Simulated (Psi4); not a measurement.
# Run report: CH$_{3}$FSb, single-point calculation

- system: CH$_{3}$FSb, multiplicity 2, SMILES [CH3][Sb][F]
- method: wB97M-V/def2-SVP, UKS, core potentials def2 (Psi4 1.11)

The geometry comes from this level: PBE0-D4/def2-TZVP.

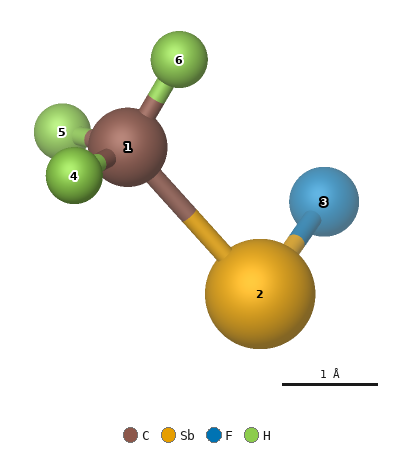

Fig. 1: The structure (ball-and-stick view, seen at a tilt; atoms are numbered from 1 in the order of the input). Sticks mark near contacts. Bond lengths as drawn: C–H 1.09 Å, C–Sb 2.14 Å and F–Sb 1.93 Å.

Summary:

- outcome: converged
- total energy: −379.794447 hartree
- basis functions: 69
- ⟨S²⟩: 0.753
- dipole moment: 2.59 D
- hardware: 1 thread of AMD EPYC (Zen 3), 64 GiB of memory available, shared host
- wall time: 2.7 min
- peak memory: 0.98 GiB

The input (ch3fsb.json):
```
{
 "schema_name": "qcschema_input",
 "schema_version": 1,
 "molecule": {
  "schema_name": "qcschema_molecule",
  "schema_version": 2,
  "symbols": ["C", "Sb", "F", "H", "H", "H"],
  "geometry": [-0.65743572, 0.58808277, -0.80710203, -0.29007296, -2.40618827, 1.89596222, 3.18494441, -1.59511782, 2.6240737, -2.5660591, 0.58279154, -1.59133837, 0.70883627, 0.31350556, -2.32549697, -0.30065543, 2.39579478, 0.11678507],
  "molecular_charge": 0,
  "molecular_multiplicity": 2,
  "fix_symmetry": "c1"
 },
 "driver": "energy",
 "model": {
  "method": "wb97m-v",
  "basis": "def2-SVP"
 },
 "keywords": {
  "reference": "uks",
  "puream": true,
  "e_convergence": 1e-09,
  "d_convergence": 1e-08,
  "scf_type": "pk",
  "dft_radial_points": 99,
  "dft_spherical_points": 590,
  "maxiter": 200
 }
}
```

Launch command:
```bash
psi4 --qcschema ch3fsb.json -n 1 --memory 1600MB
```

Output:
```
Psi4 1.11 release

   => Loading Basis Set <=

    Name: DEF2-SVP
    Role: ORBITAL
    Keyword: BASIS

    !!!  WARNING: ECP capability is in beta. Please check occupations closely.  !!!

         ---------------------------------------------------------
                                   SCF
                              UKS Reference
                        1 Threads,   1525 MiB Core
         ---------------------------------------------------------

  ==> Geometry <==

    Molecular point group: c1
    Full point group: C1

    Geometry (in Bohr), charge = 0, multiplicity = 2:

       Center              X                  Y                   Z               Mass
    ------------   -----------------  -----------------  -----------------  -----------------
         C           -0.756669997654     2.594510363148    -2.521260987735    12.000000000000
         SB          -0.389307237654    -0.399760676852     0.181803262265   120.903812000000
         F            3.085710132346     0.411309773148     0.909914742265    18.998403162730
         H           -2.665293377654     2.589219133148    -3.305497327735     1.007825032230
         H            0.609601992346     2.319933153148    -4.039655927735     1.007825032230
         H           -0.399889707654     4.402222373148    -1.597373887735     1.007825032230

  Running in c1 symmetry.

  Rotational constants: A =      0.30233  B =      0.21390  C =      0.12832 [cm^-1]
  Rotational constants: A =   9063.63068  B =   6412.69932  C =   3846.88878 [MHz]
  Nuclear repulsion =  127.929920836910583

  Charge       = 0
  Multiplicity = 2
  Electrons    = 41
  Nalpha       = 21
  Nbeta        = 20

  ==> Algorithm <==

  SCF Algorithm Type is PK.
  DIIS enabled.
  MOM disabled.
  Fractional occupation disabled.
  Guess Type is SAD.
  Energy threshold   = 1.00e-09
  Density threshold  = 1.00e-08
  Integral threshold = 1.00e-12

  ==> Primary Basis <==

  Basis Set: DEF2-SVP
    Blend: DEF2-SVP
    Number of shells: 31
    Number of basis functions: 69
    Number of Cartesian functions: 73
    Spherical Harmonics?: true
    Max angular momentum: 2

  Core potential: DEF2-SVP
    Number of shells: 4
    Number of ECP primitives: 18
    Number of ECP core electrons: 28
    Max angular momentum: 3

  ==> DFT Potential <==

   => LibXC <=

    Version 7.1.2

   => Composite Functional: WB97M-V <=

    wB97M-V Hyb-GGA Exchange-Correlation Functional

    Deriv               =              1
    GGA                 =           TRUE
    Meta                =           TRUE

    Exchange Hybrid     =           TRUE
    MP2 Hybrid          =          FALSE

   => Exchange-Correlation Functionals <=

    1.0000   wB97M-V exchange-correlation functional

   => Exact (HF) Exchange <=

    0.8500            HF,LR [omega = 0.3000]
    0.1500               HF

   => LibXC Density Thresholds  <==

    XC_HYB_MGGA_XC_WB97M_V:  1.00E-13

   => VV10 Non-Local Parameters <=

    VV10 B              =     6.0000E+00
    VV10 C              =     1.0000E-02

   => Molecular Quadrature <=

    Radial Scheme          =       TREUTLER
    Pruning Scheme         =           NONE
    Nuclear Scheme         =       TREUTLER

    Blocking Scheme        =         OCTREE
    BS radius alpha        =              1
    Pruning alpha          =              1
    Radial Points          =             99
    Spherical Points       =            590
    Total Points           =         331908
    Total Blocks           =           2445
    Max Points             =            256
    Max Functions          =             69
    Weights Tolerance      =       1.00E-15

  ==> Integral Setup <==

  Using in-core PK algorithm.
   Calculation information:
      Number of atoms:                   6
      Number of AO shells:              31
      Number of primitives:             62
      Number of atomic orbitals:        73
      Number of basis functions:        69

      Integral cutoff                 1.00e-12
      Number of threads:                 1

  Performing in-core PK
  Using 8751960 doubles for integral storage.
  We computed 118072 shell quartets total.
  Whereas there are 123256 unique shell quartets.

  Computing range-separated integrals for PK
  We computed 118072 wK shell quartets total.
  Whereas there are 123256 wK unique shell quartets.

  ==> DiskJK: Disk-Based J/K Matrices <==

    J tasked:                  Yes
    K tasked:                  Yes
    wK tasked:                 Yes
    Omega:               3.000E-01
    Memory [MiB]:              172
    Schwarz Cutoff:          1E-12

  Cached 50.0% of DFT collocation blocks in 0.667 [GiB].

  Minimum eigenvalue in the overlap matrix is 1.3281883534E-02.
  Reciprocal condition number of the overlap matrix is 2.6275826826E-03.
    Using symmetric orthogonalization.

  ==> Pre-Iterations <==

  SCF Guess: Superposition of Atomic Densities via on-the-fly atomic UHF (no occupation information).

   -------------------------
    Irrep   Nso     Nmo
   -------------------------
     A         69      69
   -------------------------
    Total      69      69
   -------------------------

  ==> Iterations <==

                        Total Energy        Delta E     RMS |[F,P]|

   @UKS iter SAD:  -377.32639776504715   -3.77326e+02   0.00000e+00
   @UKS iter   1:  -379.59135517510248   -2.26496e+00   9.33404e-03 ADIIS/DIIS
   @UKS iter   2:  -379.63882002372810   -4.74648e-02   8.97581e-03 ADIIS/DIIS
   @UKS iter   3:  -379.79120750595985   -1.52387e-01   1.26470e-03 ADIIS/DIIS
   @UKS iter   4:  -379.79394572952737   -2.73822e-03   4.32263e-04 ADIIS/DIIS
   @UKS iter   5:  -379.79438339100682   -4.37661e-04   1.28702e-04 ADIIS/DIIS
   @UKS iter   6:  -379.79444223224692   -5.88412e-05   1.91410e-05 DIIS
   @UKS iter   7:  -379.79444626396941   -4.03172e-06   5.76184e-06 DIIS
   @UKS iter   8:  -379.79444682160698   -5.57638e-07   2.38447e-06 DIIS
   @UKS iter   9:  -379.79444694969175   -1.28085e-07   1.13518e-06 DIIS
   @UKS iter  10:  -379.79444698868974   -3.89980e-08   3.55731e-07 DIIS
   @UKS iter  11:  -379.79444699216884   -3.47910e-09   9.66159e-08 DIIS
   @UKS iter  12:  -379.79444699237149   -2.02647e-10   3.74299e-08 DIIS
   @UKS iter  13:  -379.79444699240304   -3.15481e-11   1.71935e-08 DIIS
   @UKS iter  14:  -379.79444699240855   -5.51381e-12   6.64362e-09 DIIS
  Energy and wave function converged.

  ==> Post-Iterations <==

   Electrons on quadrature grid:
      Nalpha   =   20.9999965585 ; deviation = -3.442e-06
      Nbeta    =   19.9999967691 ; deviation = -3.231e-06
      Ntotal   =   40.9999933276 ; deviation = -6.672e-06

   @Spin Contamination Metric:   3.113121252E-03
   @S^2 Expected:                7.500000000E-01
   @S^2 Observed:                7.531131213E-01
   @S   Expected:                5.000000000E-01
   @S   Observed:                5.000000000E-01

    Orbital Energies [Eh]
    ---------------------

    Alpha Occupied:

       1A    -24.848063     2A    -10.361221     3A     -5.890151
       4A     -4.109317     5A     -4.105454     6A     -4.101064
       7A     -1.446902     8A     -1.438985     9A     -1.436726
      10A     -1.432647    11A     -1.432266    12A     -1.213828
      13A     -0.818610    14A     -0.653253    15A     -0.521945
      16A     -0.520516    17A     -0.490817    18A     -0.486862
      19A     -0.472061    20A     -0.366682    21A     -0.283019

    Alpha Virtual:

      22A      0.039024    23A      0.099400    24A      0.163404
      25A      0.198948    26A      0.201914    27A      0.285809
      28A      0.356007    29A      0.369193    30A      0.394434
      31A      0.397909    32A      0.434395    33A      0.457396
      34A      0.538457    35A      0.580354    36A      0.631200
      37A      0.655806    38A      0.734964    39A      0.757222
      40A      0.762181    41A      0.769302    42A      0.946846
      43A      1.294053    44A      1.295725    45A      1.377891
      46A      1.386748    47A      1.407249    48A      1.606512
      49A      1.767371    50A      1.804057    51A      1.811596
      52A      1.846423    53A      2.027858    54A      2.033291
      55A      2.263433    56A      2.497097    57A      2.502559
      58A      2.754626    59A      2.967083    60A      2.969250
      61A      3.240709    62A      3.243814    63A      3.248451
      64A      3.259577    65A      3.355712    66A     18.265879
      67A     18.721410    68A     18.938316    69A     54.592405

    Beta Occupied:

       1A    -24.845836     2A    -10.361497     3A     -5.887818
       4A     -4.108546     5A     -4.100319     6A     -4.100042
       7A     -1.444523     8A     -1.435047     9A     -1.433721
      10A     -1.427993    11A     -1.426921    12A     -1.209137
      13A     -0.815182    14A     -0.629115    15A     -0.520364
      16A     -0.514203    17A     -0.487003    18A     -0.470904
      19A     -0.466028    20A     -0.357969

    Beta Virtual:

      21A     -0.025457    22A      0.045395    23A      0.106146
      24A      0.165975    25A      0.198717    26A      0.202249
      27A      0.292578    28A      0.370781    29A      0.372891
      30A      0.399065    31A      0.420077    32A      0.438636
      33A      0.490816    34A      0.563728    35A      0.581125
      36A      0.641343    37A      0.663362    38A      0.735613
      39A      0.758475    40A      0.762743    41A      0.773640
      42A      0.948979    43A      1.294530    44A      1.298855
      45A      1.379344    46A      1.394741    47A      1.408919
      48A      1.607637    49A      1.769656    50A      1.805443
      51A      1.812575    52A      1.847676    53A      2.028968
      54A      2.033271    55A      2.263836    56A      2.496847
      57A      2.502461    58A      2.755419    59A      2.967701
      60A      2.968605    61A      3.246002    62A      3.249193
      63A      3.253757    64A      3.260790    65A      3.358545
      66A     18.273788    67A     18.723162    68A     18.940478
      69A     54.593446

    Final Occupation by Irrep:
              A
    DOCC [    20 ]
    SOCC [     1 ]
    NA   [    21 ]
    NB   [    20 ]

  @UKS Final Energy:  -379.79444699240855

   => Energetics <=

    Nuclear Repulsion Energy =            127.9299208369105827
    One-Electron Energy =                -867.3413274447477761
    Two-Electron Energy =                 385.2202455442613882
    DFT Exchange-Correlation Energy =     -25.7640422132148608
    Empirical Dispersion Energy =           0.0000000000000000
    VV10 Nonlocal Energy =                  0.1607562843820754
    Total Energy =                       -379.7944469924085524

  UHF NO Occupations:
  HONO-2 :   19  A 1.9998530
  HONO-1 :   20  A 1.9987985
  HONO-0 :   21  A 1.0000000
  LUNO+0 :   22  A 0.0012015
  LUNO+1 :   23  A 0.0001470
  LUNO+2 :   24  A 0.0001320
  LUNO+3 :   25  A 0.0000263

Computation Completed

Properties will be evaluated at   0.000000,   0.000000,   0.000000 [a0]

Properties computed using the SCF density matrix

 Multipole Moments:

 ------------------------------------------------------------------------------------
     Multipole            Electronic (a.u.)      Nuclear  (a.u.)        Total (a.u.)
 ------------------------------------------------------------------------------------

 L = 1.  Multiply by 2.5417464519 to convert [e a0] to [Debye]
 Dipole X            :        -12.7713557           11.8217236           -0.9496321
 Dipole Y            :        -19.4105415           19.3857292           -0.0248122
 Dipole Z            :         11.3326435          -11.6993854           -0.3667419
 Magnitude           :                                                    1.0182909

 ------------------------------------------------------------------------------------

	total time  =        157 seconds =       2.62 minutes

    Psi4 run time: 0:02:37.36
```

File result.json:
```
{
 "driver": "energy",
 "model": {
  "method": "wb97m-v",
  "basis": "def2-SVP"
 },
 "success": true,
 "return_result": -379.79444699240855,
 "properties": {
  "calcinfo_nbasis": 69,
  "calcinfo_nmo": 69,
  "calcinfo_nalpha": 21,
  "calcinfo_nbeta": 20,
  "calcinfo_natom": 6,
  "nuclear_repulsion_energy": 127.92992083691058,
  "return_energy": -379.79444699240855,
  "scf_one_electron_energy": -867.3413274447478,
  "scf_two_electron_energy": 385.2202455442614,
  "scf_vv10_energy": 0.16075628438207537,
  "scf_xc_energy": -25.76404221321486,
  "scf_dipole_moment": [-0.9496320613551568, -0.02481224266212223, -0.3667418653131609],
  "scf_total_energy": -379.79444699240855,
  "scf_iterations": 14
 }
}
```
